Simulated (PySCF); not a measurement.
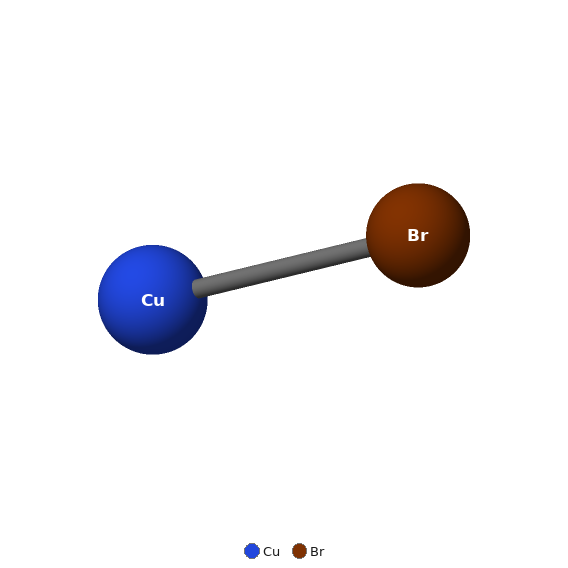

Charge 0, singlet. The geometry was computed by an optimisation with GFN2-xTB. No frequency run is at hand to confirm it as a minimum. Method: CAM-B3LYP/def2-SVPD, gas phase (PySCF 2.14.0). Excitations: vertical, linear response.

What does the calculation give?

The species is CuBr (`[Cu][Br]`).
- dipole moment: 5.44 D
- HOMO energy (Kohn–Sham orbital): −8.45 eV
- LUMO energy (Kohn–Sham orbital): −2.09 eV
- HOMO–LUMO gap: 6.36 eV
- mean static polarisability: 44.1 bohr³
- lowest vertical singlet excitation: 2.66 eV
- its oscillator strength: 0.009

The geometry is semi-empirical. Around Br, Cu such bond lengths and angles can be off by a tenth of an ångström or more and by several degrees, and values that hang on the shape move with them.

The TDDFT CAM-B3LYP/def2-SVPD run behind this (2 atoms in its input) took 4.3 s of wall time on one thread (processor not recorded).
